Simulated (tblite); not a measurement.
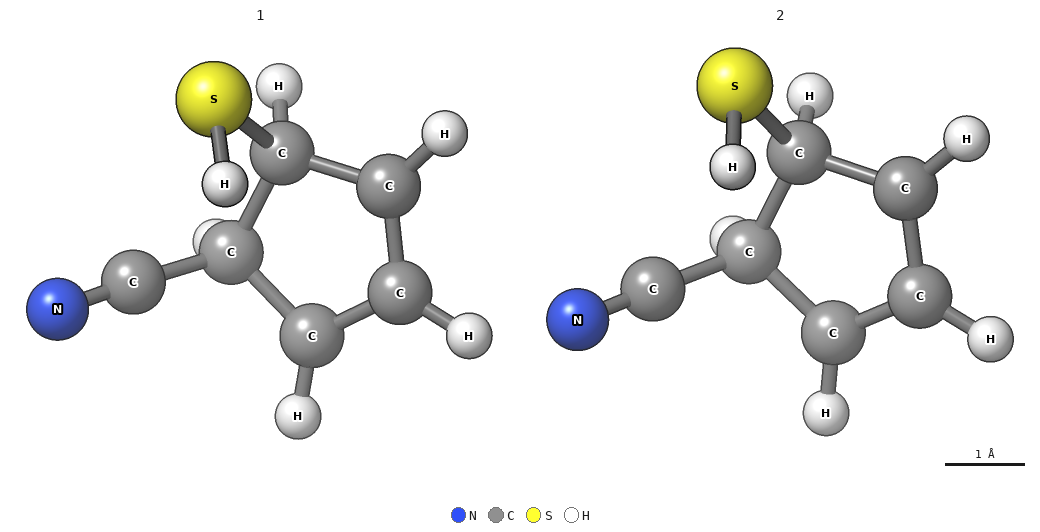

Two geometries of C$_{6}$H$_{6}$NS (multiplicity 2), drawn at one scale. One is the start of a relaxation, the other its converged end. The picture is a ball-and-stick view, seen at a tilt.

Method: tblite 0.8.0, GFN2-xTB geometry optimisation, gas phase. 

Which one is relaxed?

Structure 1 is the relaxed one. The largest move after the best rigid fit is that of an H atom, 0.27 Å. Largest moves by element: H 0.27 Å, S 0.19 Å, N 0.17 Å, C 0.14 Å. Among the contacts that change: C–C 1.432 → 1.382 Å, C–S 1.828 → 1.869 Å, C–C 1.508 → 1.476 Å, C–C 1.346 → 1.372 Å. Among the angles between lasting bonds that change: C–C–H 107.8° → 114.5°, S–C–H 107.4° → 101.5°, C–C–S 119.3° → 114.3°. Over 67 geometry steps the energy falls by 0.231 eV. Cost: 0.43 s on 1 thread of Arm Neoverse V1, with other jobs on the host.
